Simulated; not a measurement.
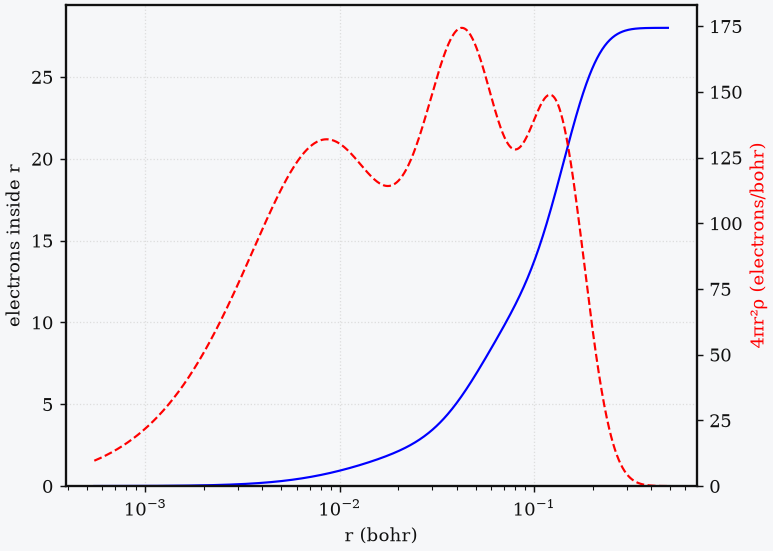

The uranium ion U⁶⁴⁺; electrons: [Ar] 3d10. Theory: scalar-relativistic Kohn-Sham, PBE, spin-polarised, spherical densities, finite nucleus (computed with the in-house radial solver).

```
Z 92
configuration [Ar] 3d10
relativity scalar-relativistic
functional pbe,pbe
spin polarised
nucleus finite rms 5.8571 fm
c 137.035999084
```

The plot shows the number of electrons inside radius r (solid) and the radial density 4πr²ρ (dashed).

**Read the plot.**

The count levels off at 28 electrons. Half of them lie within 0.102 bohr, 90 % within 0.194 bohr and 99 % within 0.278 bohr. The radial density has minima at 0.0176 and 0.0799 bohr, where the count stands at 1.9 and 11.1; these part the shells that the density resolves.

Cost: the run behind this took 0.15 s of wall time on one thread (processor not recorded).
